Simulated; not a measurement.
# C3H2ClF (SMILES FC1=CC1Cl) at SVWN5/def2-SVP

Aim: the vertical singlet–triplet gap of C3H2ClF at SVWN5/def2-SVP, from 2 runs. 

The calculation is run with an electronic-structure code.

70 further runs of the same task are left out: 70 set aside as unsound or not needed. Runs told in other sessions of the task aren't counted.

## Step 1: The structure to begin with

C3H2ClF: 7 atoms, total charge 0, spin state singlet. As SMILES, `FC1=CC1Cl`. Geometry: relaxed at PBE0-D4/def2-TZVP.

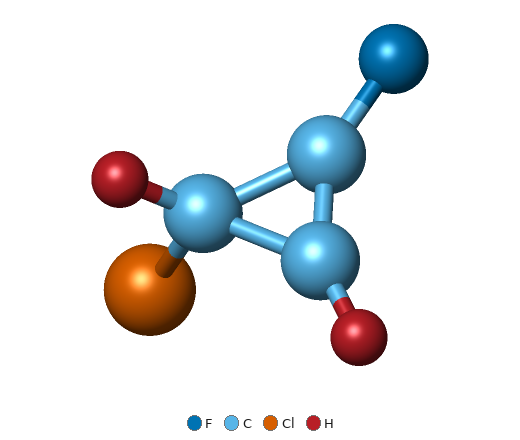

Viewed from a chosen angle; fluorine blue, carbon blue, chlorine orange, hydrogen red.

## Step 2: A single-point energy at SVWN5/def2-SVP

molecule.yaml

```yaml
crystal:
  periodic: [false, false, false]
  atoms:
    - {symbol: F, position_ang: [0.416000, -2.094500, -0.334400]}
    - {symbol: C, position_ang: [0.254800, -0.851400, 0.006900]}
    - {symbol: C, position_ang: [0.154700, 0.033300, 0.937200]}
    - {symbol: C, position_ang: [0.000700, 0.474100, -0.491600]}
    - {symbol: Cl, position_ang: [-1.623600, 0.912000, -1.122900]}
    - {symbol: H, position_ang: [0.123900, 0.365700, 1.959300]}
    - {symbol: H, position_ang: [0.734800, 1.092800, -1.000200]}
basis:
  gaussian:
    orbitals: def2-SVP
accuracy: high
output:
  orbitals: {seedname: orbitals}
hamiltonian:
  xc: {name: SVWN5}
```

Launch:

```
$ dft run molecule.yaml --threads 1 --pin off --max-ram 2610MiB --events-out events.jsonl --progress --plain --runs-dir runs
```

The log of the run:

```text
Warning: RAYON_NUM_THREADS=1 ignored (pool sized by the plan → 1); use --threads N
Functional definition: SVWN5
  name "SVWN5"
  exchange = slater_x
  correlation = vwn5_c
1846 factors; integrals over basis functions are off by at most 3.8e-9 eV
mean field evaluation 1: about -18278.7935 eV, gradient 5.2e1 eV
mean field evaluation 2: about -18265.8846 eV, gradient 8.7e1 eV
mean field evaluation 4: about -18285.5577 eV, gradient 7.4e0 eV
mean field evaluation 8: about -18285.6756 eV, gradient 9.1e-1 eV
mean field evaluation 16: about -18285.6774 eV, gradient 2.0e-5 eV
mean field -18285.67735795 eV, -671.9862484272 hartree, gradient 4.4e-8 eV, S^2 0.000000; 0 other end points of the search recorded, 0 dependent functions left out
reference -18285.67736015 eV, -671.9862485083 hartree; 23, 23 occupied and 61, 61 virtual orbitals, 1846 factors
Total energy: -18285.67736015 eV, -671.9862485083 hartree
```

Run time: 1.7 s. Hardware: 1 thread of Intel Xeon 6975P-C (Granite Rapids), shared host; peak memory 0.21 GiB.

## Step 3: The triplet

run.yaml

```yaml
crystal:
  periodic: [false, false, false]
  atoms:
    - symbol: F
      position_ang: [0.416000, -2.094500, -0.334400]
    - symbol: C
      position_ang: [0.254800, -0.851400, 0.006900]
    - symbol: C
      position_ang: [0.154700, 0.033300, 0.937200]
    - symbol: C
      position_ang: [0.000700, 0.474100, -0.491600]
    - symbol: Cl
      position_ang: [-1.623600, 0.912000, -1.122900]
    - symbol: H
      position_ang: [0.123900, 0.365700, 1.959300]
    - symbol: H
      position_ang: [0.734800, 1.092800, -1.000200]
basis:
  gaussian: {orbitals: def2-SVP}
accuracy: high
magnetization: {spin_polarized: true, initial_magnetization: 2}
output: {orbitals: {seedname: orbitals}}
hamiltonian: {xc: {name: SVWN5}}
```

Launch:

```
$ dft run run.yaml --threads 1 --pin off --max-ram 2610MiB --events-out events.jsonl --progress --plain --runs-dir runs
```

The log of the run:

```text
Warning: RAYON_NUM_THREADS=1 ignored (pool sized by the plan → 1); use --threads N
Functional definition: SVWN5
  name "SVWN5"
  exchange = slater_x
  correlation = vwn5_c
1846 factors; integrals over basis functions are off by at most 3.8e-9 eV
mean field evaluation 1: about -18263.1454 eV, gradient 5.3e1 eV
mean field evaluation 2: about -18193.4644 eV, gradient 1.2e2 eV
mean field evaluation 4: about -18272.8186 eV, gradient 3.5e1 eV
mean field evaluation 8: about -18280.5496 eV, gradient 3.2e-1 eV
mean field evaluation 16: about -18280.5429 eV, gradient 2.0e-4 eV
mean field evaluation 32: about -18277.9095 eV, gradient 1.1e1 eV
mean field -18280.54287219 eV, -671.7975595560 hartree, gradient 6.8e-8 eV, S^2 2.004260; 6 other end points of the search recorded, 0 dependent functions left out
reference -18280.54287440 eV, -671.7975596372 hartree; 24, 22 occupied and 60, 62 virtual orbitals, 1846 factors
Total energy: -18280.54287440 eV, -671.7975596372 hartree
```

It took 3 s on 1 thread of Intel Xeon 6975P-C (Granite Rapids), shared host; peak memory 0.25 GiB.

## Step 4: What came out

At SVWN5/def2-SVP:

| quantity | value |
| --- | --- |
| singlet: total energy | -671.98625 Eh |
| singlet: HOMO energy | -6.60 eV |
| singlet: LUMO energy | -1.24 eV |
| singlet: HOMO–LUMO gap | 5.36 eV |
| triplet: total energy | -671.79756 Eh |
| triplet: HOMO energy (highest over α and β) | -1.74 eV |
| triplet: ⟨S²⟩ | 2.004 |
| vertical energy of the triplet above the singlet | 5.134 eV |

**Reading.** At this shape the triplet lies 5.13 eV (118 kcal/mol) above the singlet.
